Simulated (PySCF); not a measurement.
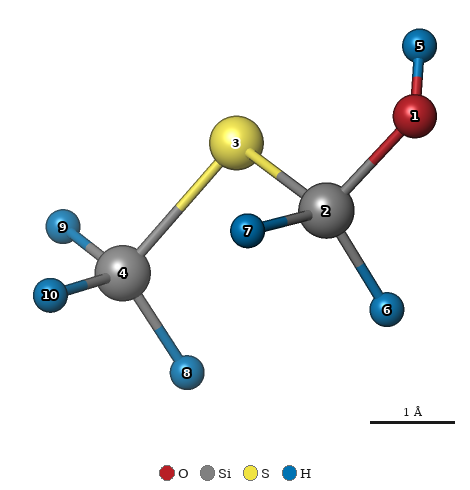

The input geometry (ball-and-stick view, seen at a tilt; atoms are numbered from 1 in the order of the input). Bond lengths as drawn: H–O 0.95 Å, H–Si 1.45 to 1.46 Å, O–Si 1.61 Å and S–Si 2.14 to 2.16 Å.

# Run report: Si2H6SO, spin–spin coupling calculation

System: Si2H6SO.
Method: PBE0/pcSseg-2 indirect spin-spin coupling, non-relativistic, gas phase (PySCF 2.14.0).

The geometry comes from this level: GFN2-xTB. It belongs to a series of runs on one base structure; here: PBE0/pcSseg-2; aux def2-qzvpp-jkfit; damp 0.2. Figures and captions count atoms from 1; the log counts them from 0 in places.

The input:
```
{"job": {"kind": "j", "xc": "PBE0", "basis": "pcSseg-2", "scf": {"aux": "def2-qzvpp-jkfit", "damp": 0.2}}, "charge": 0, "multiplicity": 1}
O      2.721195    -0.557712     0.010602
Si     1.120318    -0.751671    -0.039197
S      0.250428     1.090189     0.669928
Si    -1.852175     0.734378     0.562447
H      3.114226     0.255188     0.320810
H      0.708611    -0.962614    -1.417638
H      0.737991    -1.824770     0.864627
H     -2.199536     0.443035    -0.823118
H     -2.421660     1.981309     1.040188
H     -2.170515    -0.402678     1.417585
```

The first line tells a small driver script what to run in PySCF; the rest is the geometry in Å.

Command:
```bash
OMP_NUM_THREADS=1 python <driver script> task.json out
```

What the program printed:
```
final grid: 79040 points
cycle   1  E = -1055.6160254999  dE =  2.171e-01  |g| = 7.393e-01  |ddm| = 2.359e+00
cycle   2  E = -1055.4707235973  dE =  1.453e-01  |g| = 1.144e+00  |ddm| = 1.077e+00
cycle   3  E = -1055.7121242088  dE = -2.414e-01  |g| = 8.612e-02  |ddm| = 7.381e-01
cycle   4  E = -1055.7134022706  dE = -1.278e-03  |g| = 4.115e-02  |ddm| = 1.003e-01
cycle   5  E = -1055.7137970418  dE = -3.948e-04  |g| = 6.138e-03  |ddm| = 4.394e-02
cycle   6  E = -1055.7138042254  dE = -7.184e-06  |g| = 1.768e-03  |ddm| = 7.394e-03
cycle   7  E = -1055.7138050610  dE = -8.356e-07  |g| = 3.896e-04  |ddm| = 2.044e-03
cycle   8  E = -1055.7138050971  dE = -3.606e-08  |g| = 7.605e-05  |ddm| = 4.406e-04
cycle   9  E = -1055.7138050986  dE = -1.493e-09  |g| = 1.409e-05  |ddm| = 8.341e-05
cycle  10  E = -1055.7138050986  dE = -3.593e-11  |g| = 5.990e-06  |ddm| = 1.708e-05
converged SCF energy = -1055.7138050986

Indirect spin-spin couplings (Hz)
  i      j    bonds     total        FC       PSO       DSO        SD
  0 O    1 Si   1      9.188    15.494    -6.642     0.041     0.295
  0 O    3 Si   3      0.448     0.538    -0.055    -0.035    -0.000
  0 O    4 H    1   -186.828  -173.941   -12.478    -0.408         -
  0 O    5 H    2    -12.195   -12.231    -0.154     0.190         -
  0 O    6 H    2    -12.000   -12.036    -0.156     0.192         -
  0 O    8 H    4     -0.422    -0.448    -0.139     0.165         -
  1 Si   2 S    1     19.038    17.168     3.326    -0.020    -1.435
  1 Si   3 Si   2     -0.801    -0.878     0.090    -0.000    -0.013
  1 Si   4 H    2      2.123     1.582     0.117     0.589    -0.164
  1 Si   5 H    1   -224.262  -224.713     1.236    -0.376    -0.409
  1 Si   6 H    1   -224.049  -224.500     1.235    -0.376    -0.408
  1 Si   7 H    3     -1.977    -2.014     0.053    -0.050     0.034
  1 Si   8 H    3    -11.114   -11.142    -0.218     0.270    -0.024
  1 Si   9 H    3     -1.956    -1.993     0.053    -0.049     0.034
  2 S    3 Si   1     18.107    16.920     2.780    -0.014    -1.580
  2 S    4 H    3      0.446     0.414    -0.011     0.043         -
  2 S    5 H    2      3.360     3.497    -0.085    -0.051         -
  2 S    6 H    2      3.394     3.532    -0.087    -0.051         -
  2 S    7 H    2      1.951     1.900     0.107    -0.056         -
  2 S    8 H    2      9.156     9.160     0.033    -0.036         -
  2 S    9 H    2      1.958     1.907     0.106    -0.056         -
  3 Si   4 H    4      0.168     0.207    -0.171     0.221    -0.088
  3 Si   5 H    3     -0.561    -0.622     0.015    -0.005     0.051
  3 Si   6 H    3     -0.559    -0.620     0.015    -0.005     0.051
  3 Si   7 H    1   -196.748  -197.073     0.851    -0.218    -0.308
  3 Si   8 H    1   -209.701  -210.043     0.871    -0.206    -0.322
  3 Si   9 H    1   -196.759  -197.084     0.851    -0.218    -0.308
  4 H    5 H    3      2.591     2.851     2.726    -2.986         -
  4 H    6 H    3      2.380     2.638     2.697    -2.955         -
  4 H    7 H    5     -0.204    -0.013     0.798    -0.989         -
  4 H    8 H    5     -0.331    -0.125     0.648    -0.854         -
  4 H    9 H    5     -0.204    -0.013     0.793    -0.984         -
  5 H    6 H    2     29.799    30.301     1.741    -2.243         -
  5 H    7 H    4      0.217    -0.004    -0.899     1.121         -
  5 H    8 H    4     -0.666    -0.392     0.894    -1.167         -
  6 H    8 H    4     -0.666    -0.392     0.895    -1.168         -
  6 H    9 H    4      0.221    -0.000    -0.899     1.120         -
  7 H    8 H    2      6.097     6.592     1.877    -2.373         -
  7 H    9 H    2     11.325    11.760     1.670    -2.105         -
  8 H    9 H    2      6.106     6.601     1.878    -2.374         -
```

Key numbers:

| quantity | value |
| --- | --- |
| outcome | converged |
| total energy | −1055.713805 hartree |
| HOMO | −7.40 eV |
| LUMO | −0.37 eV |
| dipole moment | 0.86 D |
| hardware | 1 CPU thread, shared host |
| wall time | 63 s |
| peak memory | 0.81 GiB |

Notes:

Settings chosen away from the usual ones: PBE0/pcSseg-2; aux def2-qzvpp-jkfit; damp 0.2.
